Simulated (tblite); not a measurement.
## Geometry relaxation, with input and output: C4H8F3NSi (part 1 of 2)

The run: geometry relaxation of C4H8F3NSi. Method and program: GFN2-xTB geometry optimisation, gas phase (tblite 0.8.0).

It belongs to a series of runs on one base structure; here: H2 added to a C-C multiple bond.

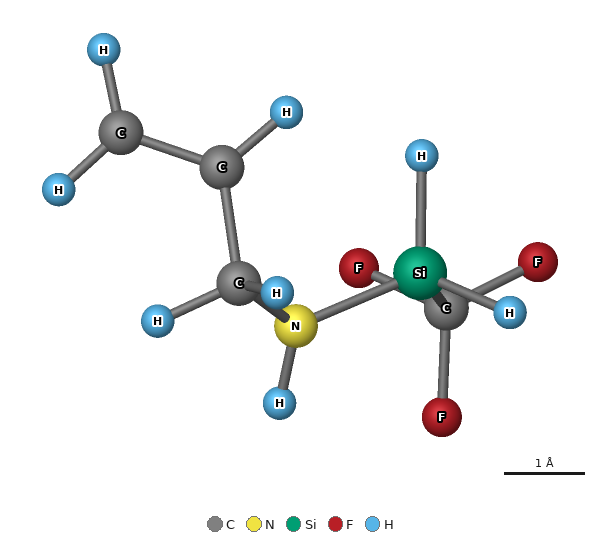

Figure 1. The structure as given in the input (ball-and-stick view, seen at a tilt).

Input:
```
{"job": {"kind": "relax", "xc": "GFN2-xTB", "basis": "xTB"}, "charge": 0, "multiplicity": 1}
C      2.704700     0.920400    -0.150300
C      1.566900     0.300700    -0.486400
C      1.235700    -0.968400     0.242600
N     -0.019600    -0.741500     0.873800
Si    -1.398000    -0.350300    -0.107700
C     -2.640300     0.504000     1.025600
F     -1.944900     1.572800     1.587800
F     -2.944500    -0.334700     2.069800
F     -3.710200     0.952700     0.321100
H      3.298900     0.485200     0.624400
H      2.994800     1.843900    -0.639700
H      0.937800     0.719500    -1.253000
H      1.274500    -1.824700    -0.442900
H      2.012000    -1.088000     1.042100
H     -0.181300    -1.174700     1.793200
H     -1.100200     0.651700    -1.142200
H     -2.093300    -1.456400    -0.718600
```

The first line tells a small driver script what to run in tblite; the rest is the geometry in Å.

Hardware: 1 CPU thread, shared host.

Launch command:
```bash
OMP_NUM_THREADS=1 python <driver script> task.json out
```

The program's output:
```
step      E/eV     max force
  0    -856.14442    2.146
  1    -856.33350    1.801
  2    -856.44316    1.027
  3    -856.52220    0.660
  4    -856.55423    0.457
  5    -856.57700    0.508
  6    -856.60961    0.384
  7    -856.63169    0.416
  8    -856.64885    0.340
  9    -856.66303    0.325
 10    -856.67634    0.314
 11    -856.68645    0.200
 12    -856.69342    0.191
 13    -856.69885    0.181
 14    -856.70419    0.177
 15    -856.70869    0.176
 16    -856.71150    0.139
 17    -856.71334    0.094
 18    -856.71515    0.108
 19    -856.71736    0.128
 20    -856.71980    0.158
 21    -856.72211    0.130
 22    -856.72416    0.101
 23    -856.72625    0.111
 24    -856.72864    0.145
 25    -856.73118    0.167
 26    -856.73360    0.127
 27    -856.73576    0.098
 28    -856.73776    0.102
 29    -856.73995    0.134
 30    -856.74246    0.142
 31    -856.74519    0.124
 32    -856.74807    0.136
 33    -856.75096    0.145
 34    -856.75358    0.127
 35    -856.75589    0.109
 36    -856.75811    0.127
 37    -856.76047    0.115
 38    -856.76305    0.122
 39    -856.76564    0.115
 40    -856.76809    0.133
 41    -856.77009    0.284
 42    -856.77325    0.172
 43    -856.77712    0.159
 44    -856.78505    0.565
 45    -856.78893    0.313
 46    -856.79439    0.182
 47    -856.80013    0.737
 48    -856.80882    0.251
 49    -856.81707    0.149
 50    -856.82716    0.337
 51    -856.82983    0.167
 52    -856.83401    0.171
 53    -856.84159    0.148
 54    -856.84552    0.150
 55    -856.84835    0.135
 56    -856.85006    0.111
 57    -856.85139    0.115
 58    -856.85321    0.156
 59    -856.85451    0.127
 60    -856.85560    0.086
 61    -856.85676    0.069
 62    -856.85793    0.091
 63    -856.85872    0.094
 64    -856.85917    0.070
 65    -856.85956    0.041
 66    -856.86000    0.047
 67    -856.86053    0.060
 68    -856.86100    0.071
 69    -856.86130    0.050
 70    -856.86150    0.029
 71    -856.86169    0.038
 72    -856.86187    0.033
 73    -856.86203    0.043
 74    -856.86219    0.037
 75    -856.86241    0.041
 76    -856.86269    0.044
 77    -856.86296    0.038
 78    -856.86318    0.037
 79    -856.86343    0.047
 80    -856.86385    0.075
 81    -856.86455    0.097
 82    -856.86547    0.084
 83    -856.86625    0.072
 84    -856.86677    0.063
 85    -856.86725    0.065
 86    -856.86776    0.068
 87    -856.86816    0.051
 88    -856.86838    0.031
 89    -856.86853    0.026
 90    -856.86869    0.032
 91    -856.86889    0.037
 92    -856.86908    0.035
 93    -856.86923    0.031
 94    -856.86939    0.034
 95    -856.86971    0.051
 96    -856.87020    0.061
 97    -856.87086    0.060
 98    -856.87158    0.063
 99    -856.87226    0.061
100    -856.87282    0.056
101    -856.87331    0.044
102    -856.87370    0.046
103    -856.87388    0.072
104    -856.87415    0.041
105    -856.87436    0.047
106    -856.87474    0.029
107    -856.87486    0.031
108    -856.87503    0.032
109    -856.87525    0.029
110    -856.87540    0.025
111    -856.87555    0.028
112    -856.87569    0.027
113    -856.87586    0.037
114    -856.87607    0.044
115    -856.87625    0.039
116    -856.87636    0.024
117    -856.87643    0.020
118    -856.87649    0.022
119    -856.87655    0.019
120    -856.87659    0.016
121    -856.87662    0.014
122    -856.87665    0.013
123    -856.87669    0.013
124    -856.87672    0.012
125    -856.87675    0.011
126    -856.87676    0.008
```

Trajectory as extended XYZ (Å, eV, eV/Å), 13 of the 127 frames kept, from step=0 to step=126:
```
17
Properties=species:S:1:pos:R:3:forces:R:3 step=0 energy=-856.14442
C     2.7047    0.9204   -0.1503   -1.1740   0.0170  -0.7350
C     1.5669    0.3007   -0.4864    1.9360   0.4190   0.2850
C     1.2357   -0.9684    0.2426    0.9290   0.4080   0.2980
N    -0.0196   -0.7415    0.8738   -2.1290  -0.0590   0.2670
Si   -1.3980   -0.3503   -0.1077    1.3650  -0.3690  -0.3020
C    -2.6403    0.5040    1.0256    1.0760   0.2210   0.4450
F    -1.9449    1.5728    1.5878   -1.3800  -0.5500  -0.2400
F    -2.9445   -0.3347    2.0698   -0.6910   1.0640  -0.6230
F    -3.7102    0.9527    0.3211    0.3590  -0.2000   1.3760
H     3.2989    0.4852    0.6244    0.4490   0.2590   0.0680
H     2.9948    1.8439   -0.6397    0.1300  -0.2580   0.3070
H     0.9378    0.7195   -1.2530    0.0260  -0.3570   0.0890
H     1.2745   -1.8247   -0.4429   -0.1900  -0.0960   0.1090
H     2.0120   -1.0880    1.0421   -0.5140  -0.2110  -0.6480
H    -0.1813   -1.1747    1.7932    0.2740   0.2360  -0.6870
H    -1.1002    0.6517   -1.1422   -0.1980  -0.1020   0.2020
H    -2.0933   -1.4564   -0.7186   -0.2660  -0.4200  -0.2110
17
Properties=species:S:1:pos:R:3:forces:R:3 step=10 energy=-856.67634
C     2.7786    0.9673   -0.1530   -0.0480  -0.1060   0.0470
C     1.6973    0.2821   -0.4722    0.0650  -0.0990   0.0050
C     1.2592   -0.9621    0.2432   -0.1180  -0.0410  -0.0620
N    -0.0794   -0.7509    0.7968    0.2350   0.0400  -0.0310
Si   -1.4404   -0.3943   -0.1628   -0.0040  -0.1180  -0.0310
C    -2.6226    0.5143    1.0778   -0.0560  -0.2240  -0.2130
F    -2.0696    1.6017    1.6416   -0.0170   0.0380   0.0260
F    -3.0449   -0.2626    2.0997   -0.0630   0.0460  -0.0030
F    -3.7342    0.9429    0.4379   -0.0080  -0.0230   0.1650
H     3.4403    0.6254    0.6240    0.0430   0.0120   0.0770
H     3.0619    1.8837   -0.6360   -0.0320   0.0170  -0.1260
H     1.0233    0.6028   -1.2515    0.1650   0.0600  -0.0220
H     1.2300   -1.8242   -0.4447    0.1500   0.1650   0.0350
H     1.9669   -1.1749    1.0499   -0.1350  -0.0550  -0.0450
H    -0.1752   -1.1370    1.7228   -0.0930   0.0530   0.0340
H    -1.1511    0.6382   -1.1532   -0.1040  -0.0130  -0.0190
H    -2.1471   -1.5401   -0.7808    0.0190   0.2480   0.1630
17
Properties=species:S:1:pos:R:3:forces:R:3 step=21 energy=-856.72211
C     2.8299    0.9619   -0.1362    0.0130   0.0060   0.0190
C     1.7597    0.2642   -0.4607    0.0210   0.0050  -0.0670
C     1.2655   -0.9654    0.2389    0.0110   0.0290  -0.0520
N    -0.0788   -0.7293    0.7608    0.0490   0.0050   0.0140
Si   -1.4622   -0.3736   -0.1727    0.1060  -0.0760   0.0040
C    -2.6584    0.4837    1.0829   -0.0110   0.0360   0.0350
F    -2.1021    1.5755    1.6460   -0.0280   0.0440   0.0350
F    -3.0659   -0.2894    2.1120    0.0390  -0.0750   0.0120
F    -3.7868    0.9095    0.4807   -0.0300   0.0050  -0.0180
H     3.4810    0.6836    0.6746   -0.0010  -0.0150   0.0390
H     3.0958    1.8499   -0.6844    0.0660  -0.0210   0.0280
H     1.1466    0.5875   -1.2874   -0.0490  -0.0330  -0.0310
H     1.2544   -1.8014   -0.4738   -0.0060  -0.0100   0.0060
H     1.9414   -1.2248    1.0593   -0.1060   0.0490  -0.0400
H    -0.1846   -1.0648    1.7068   -0.0590   0.0760  -0.0020
H    -1.2261    0.6518   -1.1861   -0.0100  -0.0290   0.0340
H    -2.2165   -1.5067   -0.7212   -0.0030   0.0040  -0.0180
17
Properties=species:S:1:pos:R:3:forces:R:3 step=32 energy=-856.74807
C     2.8761    0.9291   -0.1264    0.0450   0.0420   0.0710
C     1.8098    0.2533   -0.5071    0.0410   0.0830  -0.0370
C     1.2522   -0.9387    0.2143    0.0740   0.0640  -0.0660
N    -0.0855   -0.6610    0.7215   -0.0010  -0.0300   0.0340
Si   -1.4897   -0.3562   -0.1905    0.0370   0.0910   0.0330
C    -2.6768    0.4608    1.1073   -0.0320  -0.0310   0.0150
F    -2.1993    1.5684    1.7135    0.0020  -0.1050  -0.0480
F    -3.0065   -0.3933    2.1046    0.0160   0.0380   0.0460
F    -3.8437    0.8239    0.5388   -0.0340   0.0180   0.0050
H     3.4282    0.6632    0.7593    0.0380  -0.0400   0.0190
H     3.2499    1.7808   -0.6720   -0.0680  -0.0590   0.0010
H     1.2650    0.5515   -1.3907   -0.0370  -0.0450  -0.0090
H     1.2377   -1.7807   -0.4876   -0.1100  -0.0800   0.0100
H     1.9043   -1.2028    1.0491   -0.0220   0.0210  -0.0110
H    -0.1760   -0.8485    1.7082    0.0090   0.0470   0.0240
H    -1.2842    0.6579   -1.2166   -0.0030   0.0200  -0.0450
H    -2.2686   -1.4957   -0.6861    0.0460  -0.0350  -0.0410
17
Properties=species:S:1:pos:R:3:forces:R:3 step=42 energy=-856.77325
C     2.9146    0.8805   -0.1025    0.0550   0.0270   0.0320
C     1.8628    0.2216   -0.5508    0.0100   0.1170   0.0240
C     1.2207   -0.9187    0.1836    0.0470   0.0270   0.0010
N    -0.0925   -0.5641    0.7058    0.0150  -0.0070  -0.0120
Si   -1.5025   -0.3070   -0.2077   -0.0820   0.0270   0.0990
C    -2.7258    0.4008    1.1378    0.0460  -0.0490  -0.0820
F    -2.2530    1.5200    1.7304   -0.0730  -0.0740   0.0080
F    -2.9767   -0.4736    2.1424    0.0960   0.0900  -0.0700
F    -3.9345    0.7237    0.6347    0.0980   0.0100  -0.0200
H     3.4062    0.6196    0.8201   -0.0370  -0.0660   0.0440
H     3.3523    1.7125   -0.6272   -0.0600  -0.0190  -0.0900
H     1.3906    0.5082   -1.4777   -0.0630  -0.0020  -0.0320
H     1.1220   -1.7775   -0.4893   -0.0030   0.0040  -0.0060
H     1.8687   -1.1889    1.0155    0.0020  -0.1570   0.0690
H    -0.1254   -0.5353    1.7120    0.0160   0.0880   0.0240
H    -1.3562    0.6872   -1.2662   -0.0410   0.0960   0.0390
H    -2.1783   -1.4969   -0.7213   -0.0250  -0.1130  -0.0290
17
Properties=species:S:1:pos:R:3:forces:R:3 step=52 energy=-856.83401
C     2.9503    0.8277   -0.0693    0.0140  -0.0410  -0.0030
C     1.9002    0.1859   -0.5437   -0.0250  -0.0330   0.0040
C     1.1793   -0.9137    0.1812   -0.0800  -0.0210  -0.0110
N    -0.0959   -0.4641    0.7176   -0.0450  -0.1630  -0.0280
Si   -1.5041   -0.2784   -0.2200    0.0180   0.0580   0.0310
C    -2.7413    0.3229    1.1389   -0.0180  -0.0140   0.0370
F    -2.3040    1.4645    1.7197   -0.0540   0.0160   0.0420
F    -2.8952   -0.5610    2.1470   -0.0500   0.0170   0.0090
F    -3.9797    0.5913    0.6824    0.0550  -0.0330  -0.0040
H     3.3848    0.5673    0.8835    0.0180   0.0480  -0.0530
H     3.4213    1.6224   -0.6235    0.0190  -0.0070   0.0780
H     1.4711    0.4555   -1.4998   -0.0220   0.0140   0.0470
H     0.9542   -1.7209   -0.5179    0.0710  -0.0570  -0.0630
H     1.7898   -1.3156    0.9934    0.0190   0.0640  -0.0060
H    -0.0212   -0.0328    1.6264    0.0640   0.1000  -0.0240
H    -1.5339    0.8054   -1.2025    0.0010   0.0220  -0.1090
H    -1.9827   -1.5443   -0.7736    0.0160   0.0290   0.0510
17
Properties=species:S:1:pos:R:3:forces:R:3 step=63 energy=-856.85872
C     2.9529    0.7990   -0.0571    0.0170  -0.0140  -0.0110
C     1.8990    0.1719   -0.5436   -0.0160   0.0080   0.0150
C     1.1748   -0.9311    0.1705   -0.0110  -0.0060  -0.0030
N    -0.0924   -0.4739    0.7217    0.0140  -0.0050  -0.0790
Si   -1.4985   -0.2406   -0.2147   -0.0200  -0.0490   0.0320
C    -2.7511    0.3152    1.1580    0.0020  -0.0120  -0.0180
F    -2.3744    1.4652    1.7655   -0.0140  -0.0080  -0.0090
F    -2.8982   -0.5861    2.1492   -0.0120  -0.0010  -0.0080
F    -3.9879    0.5419    0.6744    0.0060   0.0070  -0.0070
H     3.3842    0.5292    0.8930    0.0250  -0.0350  -0.0110
H     3.4399    1.5968   -0.5901   -0.0170   0.0370   0.0090
H     1.4589    0.4701   -1.4859    0.0150  -0.0150   0.0080
H     0.9549   -1.7417   -0.5272   -0.0120   0.0080  -0.0180
H     1.7903   -1.3283    0.9820   -0.0050   0.0270   0.0160
H     0.0521    0.1331    1.5162    0.0440   0.0400   0.0730
H    -1.5776    0.8188   -1.2260    0.0080   0.0200  -0.0080
H    -1.9338   -1.5275   -0.7466   -0.0240   0.0000   0.0210
```

Cost: the GFN2-xTB geometry optimisation behind this (17 atoms in its input) took 1.6 s on one thread of Arm Neoverse N1, with a peak memory of 0.18 GiB. The machine was shared with other jobs, which can slow a run.
